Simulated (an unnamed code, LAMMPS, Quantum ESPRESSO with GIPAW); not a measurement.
# What 31P NMR sees in a model aluminophosphate glass

The model is an aluminophosphate glass of 45 atoms, P8Al6CaO30, relaxed by DFT.

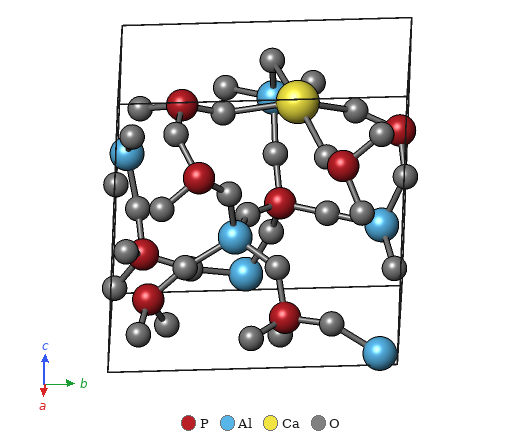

The relaxed model (phosphorus red, aluminium blue, calcium yellow, oxygen grey). Bonds to atoms that aren't drawn are left out. Some periodic images of atoms are drawn too.

```csv
atom,surroundings,further,mean bond (Å),bridge angle (°)
P1,Q3,next 3 Al,1.548,141
P2,Q4,next 4 Al,1.548,164
P3,Q4,next 4 Al,1.538,147
P4,Q3,"next 2 Al, 1 P",1.555,140
P5,Q3,next 3 P,1.553,141
P6,Q3,next 3 Al,1.547,140
P7,Q4,"next 3 Al, 1 P",1.551,143
P8,Q4,"next 3 Al, 1 P",1.545,143
```

**Question.** What NMR parameters does DFT with PBE give for these sites (GIPAW shieldings, PAW field gradients)?

To turn shieldings into shifts, lines fitted to measured solids are used. 31P: δ = (280.8 − σ) / 1.327, zero at 85 % H3PO4, fitted to 6 measured sites in AlPO4, BPO4, CaHPO4·2H2O, GaPO4, Li3PO4 and NH4H2PO4, with a scatter of 0.93 ppm (standard error over the points kept). Those crystals were relaxed in atoms and cell by the unnamed code on the PAW set used for this model (soft_1). The σ that goes into the line is σ_iso plus the shape term of a spherical sample, 7.1 ppm here. No line is used for 43Ca: fewer than four measured compounds were at hand. Of the shifts, some of 31P (fitted from -29.55 to 10.8 ppm) lie beyond the fitted range, where the error can exceed the scatter.

σ_iso holds no macroscopic shape term. These nuclei have spin ½ and no quadrupolar coupling.

| atom | σ_iso (ppm) | span (ppm) | δ_iso (ppm) |
| --- | --- | --- | --- |
| P1 | 297.9 | 137.8 | -18.3 |
| P2 | 319.7 | 39.0 | -34.7 |
| P3 | 307.1 | 43.8 | -25.2 |
| P4 | 307.5 | 208.9 | -25.5 |
| P5 | 338.6 | 224.6 | -48.9 |
| P6 | 299.8 | 79.7 | -19.7 |
| P7 | 314.8 | 129.8 | -31.0 |
| P8 | 317.2 | 131.2 | -32.8 |

The mean 31P shift doesn't fall clearly at every step from Q3 to Q4 here (-2.8 ppm per bridge), as the usual order would have it; the next neighbours differ from site to site, which moves the shift too. Within Q3, each Al among the next neighbours moves the 31P shift by about +10 ppm (correlation +0.99 over 4 atoms). A cell this small, quenched at 10 K/ps, samples local units but gives no reliable shares of them. The response used a single k-point, (¼, ¼, ¼). In tests on three oxide cells of about 25 atoms that left errors of 1 to 3.5 ppm on Si and Al, under 1 ppm on B, Li and H and 5 to 12 ppm on O (r.m.s., against a shifted 2×2×2 mesh); other nuclei were not tested. Spans missed by up to 10 ppm on Si and Al and by tens of ppm on O, so none are given for anions. The reference line of 31P has a scatter of 0.93 ppm.

Measured cost of this study's runs, whether or not they are used above (PBE, CaAl6P8O30, 45 atoms), on shared hosts:

| program | run | k-mesh | cutoff | hardware | wall time |
| --- | --- | --- | --- | --- | --- |
| unnamed code | SCF and fields at the nuclei | 2×2×2 | 420 eV | 4 threads of Arm Neoverse V2 | 29 s |

Each time is that of one step. Some steps read the files of earlier runs, which need not all be listed here.

[Logs are printed without paths, hosts, clocks, repeated set-up lines and the standing remarks that a program may print on its own settings, such as how far it seeks lower states.]

[Hosts, paths, dates, database ids (printed as entryN), source tags and the programs' standing remarks are cut or masked in the printed files.]

[Where a shifted k mesh is named, it is that of the shielding runs; field gradients and relaxations by the unnamed code can have run on the unshifted mesh.]

[This study's Quantum ESPRESSO runs used a patched development version (8.0dev).]
